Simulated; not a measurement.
The system is Au(111).

The structure is that after relaxation.

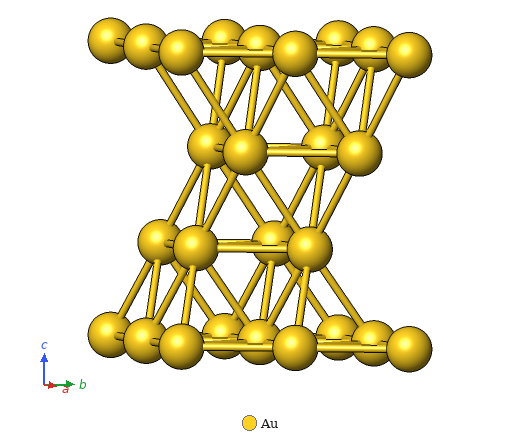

The structure (gold yellow). 2×2×1 cells are drawn. Some periodic images of atoms are drawn too.

The cell holds 4 atoms: 4 Au. Its edges and angles: a = 2.885 Å, b = 2.885 Å, c = 25.067 Å, α = 90.0°, β = 90.0°, γ = 60.0°. Vacuum lies along c.

```xyz
4
Lattice="2.8850 0.0000 0.0000 1.4425 2.4985 0.0000 0.0000 0.0000 25.0668" Properties=species:S:1:pos:R:3
Au    0.0000    0.0000    9.0000
Au    1.4425    0.8328   11.3556
Au    2.8850    1.6657   13.7926
Au    0.0000    0.0000   16.2921
```

Level of theory: plane-wave DFT, PBE, built-in PAW. Run with cutoff 420 eV, 12×12×1 k-mesh, smearing width 0.1 eV, metal Au, face 111, adsorbate I, site fcc, 4 layers, coverage 0. Values taken over the cell's volume include its vacuum.

Running mean over 2.356 Å of the planar mean; the ramp of the sawtooth is left out.

**Question.** What does the calculation give for the electron's electrostatic potential energy less the Fermi level against z?

In the vacuum the potential turns flat, and its height over the Fermi level, 5.16 eV, is the work function of the face beside that plateau.

Table of electron's electrostatic potential energy less the Fermi level by z:

```csv
z (Å),electron's electrostatic potential energy less the Fermi level (eV)
4,5.09
6,5.03
8,-3.47
10,-8.66
12,-8.28
14,-8.47
16,-8.13
18,2.69
20,5.15
22,5.16
```

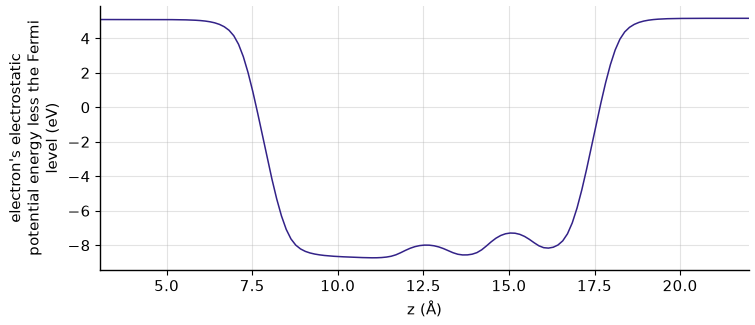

Electron's electrostatic potential energy less the Fermi level against z.

Wall times in the study that this comes from, which may hold more runs than are used here (PBE, cutoff 420 eV), all on 4 threads of Arm Neoverse V2, shared host:

| run | formula | atoms | k-mesh | wall time |
| --- | --- | --- | --- | --- |
| relaxation of atoms | Au | 4 | 12×12×1 | 12 s |
| relaxation of atoms and DOS | Au16I | 17 | 6×6×1 | 2 min |
| relaxation of atoms | Au4I | 5 | 12×12×1 | 49 s |

[Logs are printed without paths, hosts, clocks, repeated set-up lines and the standing remarks that a program may print on its own settings, such as how far it seeks lower states.]

[Hosts, paths, dates, database ids (printed as entryN), source tags and the programs' standing remarks are cut or masked in the printed files.]

[Maps of the electrostatic potential energy from the program leave out the sawtooth potential of an applied field or a dipole correction, so their vacuum need not be flat; planar profiles and work functions include it.]
